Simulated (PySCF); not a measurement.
Geometry relaxation, with input and output: C9H15AlClN

The run: geometry relaxation of C9H15AlClN. Method and program: PBE0-D3(BJ)/ma-def2-SVP geometry optimisation, gas phase (PySCF 2.14.0).

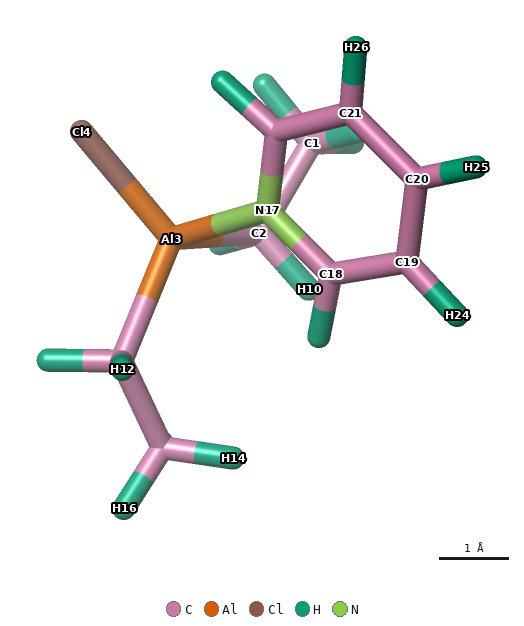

Figure 1. The input geometry (stick view, seen at a tilt; atoms are numbered from 1 in the order of the input). Sticks mark near contacts. Bond lengths as drawn: Al–C 2.02 to 2.03 Å, Al–Cl 2.05 Å, Al–N 2.05 Å, C–C 1.38 to 1.54 Å, C–H 1.08 to 1.10 Å and C–N 1.33 Å.

### Input
```
{"job": {"xc": "PBE0", "basis": "ma-def2-SVP", "d3": "d3bj", "grid": 1, "kind": "geom"}, "charge": 0, "multiplicity": 1}
C      2.457091    -0.718670     0.986211
C      1.259073    -0.420840     0.070148
Al    -0.203630     0.726089     0.885739
Cl     0.387711     2.472441     1.793147
C     -2.009573     0.821222    -0.019552
C     -2.287544    -0.141491    -1.182986
H      2.886992     0.207351     1.365556
H      3.240843    -1.262390     0.455824
H      2.154994    -1.321059     1.844385
H      0.875190    -1.377357    -0.310350
H      1.651620     0.088199    -0.822627
H     -2.846158     0.746042     0.693255
H     -2.093718     1.845005    -0.418417
H     -2.350605    -1.173265    -0.839335
H     -1.489140    -0.087384    -1.920731
H     -3.227713     0.098645    -1.683161
N     -0.567630    -0.500705     2.490314
C     -1.075525    -1.686200     2.179279
C     -1.227319    -2.696603     3.108068
C     -0.828623    -2.459444     4.417308
C     -0.298688    -1.219407     4.737189
C     -0.185765    -0.266854     3.738600
H     -1.354694    -1.801962     1.142417
H     -1.644433    -3.647563     2.817247
H     -0.928419    -3.227140     5.169505
H      0.023070    -0.993624     5.741439
H      0.221215     0.716705     3.923896
```

The first line tells a small driver script what to run in PySCF; the rest is the geometry in Å.

Hardware: 1 CPU thread, shared host.

Run as:
```bash
OMP_NUM_THREADS=1 python <driver script> task.json out
```

### Log
```
step   0  E = -1108.25049631  max force = 0.042126
step   1  E = -1108.25973674  max force = 0.002844
step   2  E = -1108.25994279  max force = 0.002044
step   3  E = -1108.26006251  max force = 0.001094
step   4  E = -1108.26009922  max force = 0.000790
step   5  E = -1108.26010688  max force = 0.001518
step   6  E = -1108.26009261  max force = 0.001598
step   7  E = -1108.26013413  max force = 0.000650
step   8  E = -1108.26012746  max force = 0.000415
step   9  E = -1108.26013641  max force = 0.000197
optimisation converged
```

### Trajectory as extended XYZ (Å, eV, eV/Å), 4 of the 10 frames kept, from step=0 to step=9
```
27
Properties=species:S:1:pos:R:3:forces:R:3 step=0 energy=-30157.03206
C     2.4571   -0.7187    0.9862   -0.6607   0.2022  -0.3812
C     1.2591   -0.4208    0.0702    0.0865   0.4541   0.3586
Al   -0.2036    0.7261    0.8857   -0.7801  -2.1662  -1.2543
Cl    0.3877    2.4724    1.7932    0.6228   1.6210   0.8887
C    -2.0096    0.8212   -0.0196    0.3172  -0.0687  -0.1368
C    -2.2875   -0.1415   -1.1830    0.2286   0.4733   0.5631
H     2.8870    0.2074    1.3656    0.2643   0.3164   0.2195
H     3.2408   -1.2624    0.4558    0.3351  -0.2132  -0.0891
H     2.1550   -1.3211    1.8444   -0.0172  -0.2380   0.3729
H     0.8752   -1.3774   -0.3104   -0.3171  -0.1519  -0.0988
H     1.6516    0.0882   -0.8226   -0.0547   0.1547  -0.2212
H    -2.8462    0.7460    0.6933    0.0231   0.0427   0.2885
H    -2.0937    1.8450   -0.4184    0.0445   0.2050   0.0397
H    -2.3506   -1.1733   -0.8393   -0.0308  -0.4992   0.0289
H    -1.4891   -0.0874   -1.9207    0.2717  -0.0984  -0.3965
H    -3.2277    0.0987   -1.6832   -0.3231  -0.0167  -0.2357
N    -0.5676   -0.5007    2.4903    0.1684   0.3659  -0.2343
C    -1.0755   -1.6862    2.1793   -0.1669  -0.2503  -0.1089
C    -1.2273   -2.6966    3.1081    0.0441   0.0372   0.1245
C    -0.8286   -2.4594    4.4173    0.0025   0.1633  -0.1828
C    -0.2987   -1.2194    4.7372   -0.0566  -0.0822  -0.0906
C    -0.1858   -0.2668    3.7386    0.0712   0.1334   0.2859
H    -1.3547   -1.8020    1.1424   -0.1914  -0.2188  -0.4470
H    -1.6444   -3.6476    2.8173   -0.1886  -0.3952  -0.1785
H    -0.9284   -3.2271    5.1695   -0.0442  -0.3463   0.3400
H     0.0231   -0.9936    5.7414    0.1536   0.1432   0.4196
H     0.2212    0.7167    3.9239    0.1977   0.4325   0.1258
27
Properties=species:S:1:pos:R:3:forces:R:3 step=3 energy=-30157.29237
C     2.4766   -0.5460    0.7826   -0.0318   0.0097  -0.0084
C     1.2393   -0.2366   -0.0609    0.0150   0.0242   0.0464
Al   -0.2440    0.6470    0.8990    0.0048   0.0135   0.0072
Cl    0.3642    2.4300    2.0188   -0.0125   0.0178  -0.0061
C    -2.0233    0.8052    0.0491    0.0562  -0.0324  -0.0289
C    -2.3141   -0.1870   -1.0805    0.0076   0.0337  -0.0011
H     2.9096    0.3712    1.2130    0.0044   0.0085   0.0023
H     3.2771   -1.0455    0.2108    0.0154   0.0014  -0.0201
H     2.2381   -1.2093    1.6321    0.0001  -0.0123   0.0079
H     0.8515   -1.1645   -0.5230   -0.0073  -0.0297  -0.0164
H     1.5182    0.4059   -0.9170    0.0106  -0.0048  -0.0056
H    -2.8158    0.7574    0.8175   -0.0211   0.0025   0.0256
H    -2.0821    1.8368   -0.3443   -0.0115   0.0031  -0.0113
H    -2.3443   -1.2331   -0.7298    0.0000  -0.0121   0.0155
H    -1.5403   -0.1495   -1.8647    0.0001  -0.0023  -0.0077
H    -3.2815   -0.0011   -1.5774   -0.0189   0.0025  -0.0032
N    -0.5114   -0.6312    2.4758   -0.0223   0.0129   0.0139
C    -1.0514   -1.8273    2.2055    0.0067  -0.0155   0.0213
C    -1.2329   -2.7956    3.1830    0.0157   0.0171   0.0138
C    -0.8384   -2.5067    4.4892    0.0076   0.0292  -0.0275
C    -0.2770   -1.2627    4.7644   -0.0025  -0.0103  -0.0299
C    -0.1306   -0.3472    3.7277    0.0026  -0.0237   0.0021
H    -1.3425   -2.0025    1.1670   -0.0102  -0.0107  -0.0169
H    -1.6775   -3.7563    2.9209   -0.0056  -0.0124  -0.0081
H    -0.9662   -3.2456    5.2831   -0.0030  -0.0159   0.0107
H     0.0462   -0.9935    5.7705    0.0050   0.0019   0.0163
H     0.2986    0.6474    3.8755   -0.0050   0.0040   0.0079
27
Properties=species:S:1:pos:R:3:forces:R:3 step=6 energy=-30157.29319
C     2.4769   -0.2967    0.8951    0.0537  -0.0254  -0.0056
C     1.2462   -0.0783    0.0175   -0.0306  -0.0327  -0.0467
Al   -0.3456    0.6750    0.9133    0.0340  -0.0410   0.0007
Cl    0.0549    2.4867    2.0710   -0.0009  -0.0204  -0.0029
C    -2.0948    0.7327    0.0004   -0.0822   0.0431   0.0470
C    -2.3868   -0.3091   -1.0800   -0.0183  -0.0399   0.0063
H     2.8167    0.6439    1.3593   -0.0180  -0.0023   0.0040
H     3.3349   -0.7049    0.3310   -0.0133   0.0082   0.0354
H     2.2780   -1.0043    1.7198   -0.0027   0.0172  -0.0105
H     0.9504   -1.0332   -0.4643    0.0144   0.0462   0.0204
H     1.5073    0.5879   -0.8264   -0.0161   0.0037   0.0035
H    -2.8939    0.7253    0.7680    0.0296  -0.0024  -0.0440
H    -2.1605    1.7433   -0.4461    0.0059  -0.0041   0.0158
H    -2.4036   -1.3395   -0.6814    0.0001   0.0159  -0.0170
H    -1.6262   -0.2988   -1.8779    0.0076   0.0026   0.0088
H    -3.3654   -0.1537   -1.5678    0.0248  -0.0056   0.0022
N    -0.5575   -0.6553    2.4614    0.0221  -0.0185  -0.0339
C    -1.0325   -1.8728    2.1633   -0.0130   0.0138  -0.0260
C    -1.1076   -2.8889    3.1049   -0.0235  -0.0251  -0.0222
C    -0.6692   -2.6297    4.4022   -0.0148  -0.0458   0.0417
C    -0.1705   -1.3668    4.7055    0.0022   0.0221   0.0460
C    -0.1340   -0.4017    3.7060   -0.0003   0.0463  -0.0045
H    -1.3613   -2.0269    1.1315    0.0101   0.0160   0.0226
H    -1.5090   -3.8633    2.8207    0.0151   0.0147   0.0082
H    -0.7197   -3.4071    5.1695    0.0186   0.0172  -0.0190
H     0.1837   -1.1192    5.7079   -0.0049  -0.0043  -0.0209
H     0.2361    0.6120    3.8825    0.0004   0.0007  -0.0093
27
Properties=species:S:1:pos:R:3:forces:R:3 step=9 energy=-30157.29438
C     2.4543   -0.2043    0.8872   -0.0088   0.0017   0.0004
C     1.2283   -0.0367   -0.0107    0.0003   0.0007   0.0047
Al   -0.3862    0.6523    0.8957   -0.0014  -0.0051   0.0006
Cl   -0.0123    2.4768    2.0425    0.0000   0.0064  -0.0042
C    -2.1505    0.6593    0.0063    0.0101  -0.0023  -0.0043
C    -2.3991   -0.3916   -1.0774   -0.0016   0.0071  -0.0014
H     2.7361    0.7481    1.3653    0.0003   0.0028   0.0007
H     3.3429   -0.5686    0.3432    0.0034   0.0032  -0.0063
H     2.2698   -0.9244    1.7036    0.0019  -0.0033   0.0024
H     0.9822   -0.9974   -0.5033   -0.0013  -0.0075  -0.0022
H     1.4655    0.6519   -0.8434    0.0031   0.0015   0.0007
H    -2.9484    0.6223    0.7711   -0.0030  -0.0045   0.0061
H    -2.2468    1.6684   -0.4372   -0.0051   0.0006  -0.0020
H    -2.3980   -1.4210   -0.6785    0.0016  -0.0041   0.0031
H    -1.6235   -0.3632   -1.8602    0.0013  -0.0012  -0.0014
H    -3.3706   -0.2612   -1.5847   -0.0033  -0.0001  -0.0032
N    -0.5444   -0.6667    2.4545    0.0006   0.0046   0.0038
C    -0.9960   -1.8972    2.1768    0.0024  -0.0030   0.0028
C    -1.0447   -2.9011    3.1334    0.0034   0.0056   0.0036
C    -0.6071   -2.6128    4.4256    0.0029   0.0073  -0.0067
C    -0.1401   -1.3325    4.7094    0.0002  -0.0037  -0.0065
C    -0.1258   -0.3824    3.6944   -0.0017  -0.0035   0.0020
H    -1.3252   -2.0709    1.1490    0.0001  -0.0037  -0.0030
H    -1.4209   -3.8892    2.8652   -0.0004  -0.0032   0.0003
H    -0.6286   -3.3810    5.2021   -0.0028  -0.0007   0.0046
H     0.2119   -1.0626    5.7061   -0.0006   0.0036   0.0033
H     0.2229    0.6420    3.8518   -0.0018   0.0007   0.0020
```

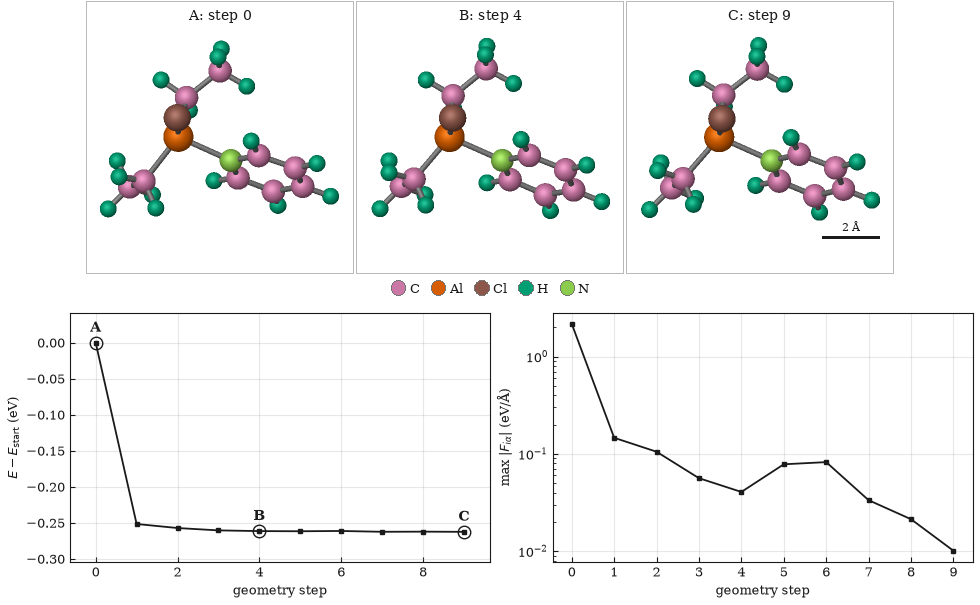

Figure 2. Frames of the relaxation (ball-and-stick view, seen at a tilt) above the curves, on which the letters mark them (steps are counted from 0).

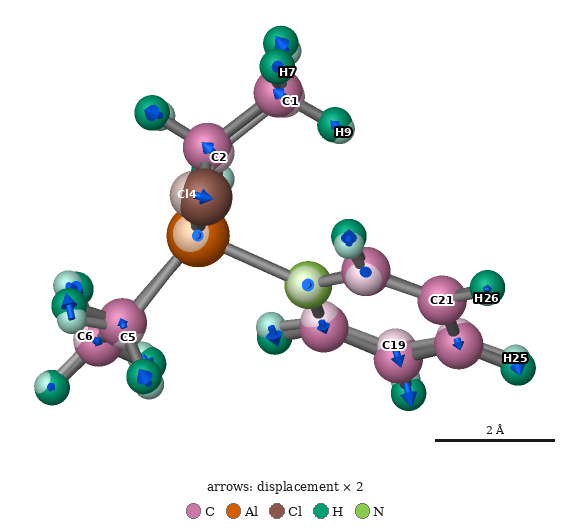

Figure 3. Start (faint) and end (solid) with the displacements as blue arrows, magnified 2 times (ball-and-stick view, seen at a tilt). The two geometries are laid on each other by the best rigid fit. Over 9 geometry steps the energy falls by 0.262 eV. Largest force component: 2.2 eV/Å at the start, 0.01 eV/Å at the end. H24 moves most after the best rigid fit: 0.26 Å. Largest moves by element: H 0.26 Å, Cl 0.17 Å, C 0.17 Å, N 0.12 Å, Al 0.11 Å. Among the contacts that change: Al3–Cl4 2.055 → 2.187 Å, C2–Al3 2.030 → 1.976 Å, Al3–C5 2.022 → 1.976 Å, N17–C18 1.327 → 1.340 Å. Among the angles that change: C2–Al3–N17 96.0° → 100.8°, C2–Al3–Cl4 116.8° → 113.1°, Cl4–Al3–N17 102.3° → 98.7°. (Atoms are counted from 1 in the order of the input.)

### Summary

- outcome: converged
- total energy: −1108.260136 hartree
- dipole moment: 7.56 D
- point group: C1
- wall time: 12 min
- peak memory: 1.7 GiB

Hardware used: one thread of Arm Neoverse V1. The machine was shared with other jobs.
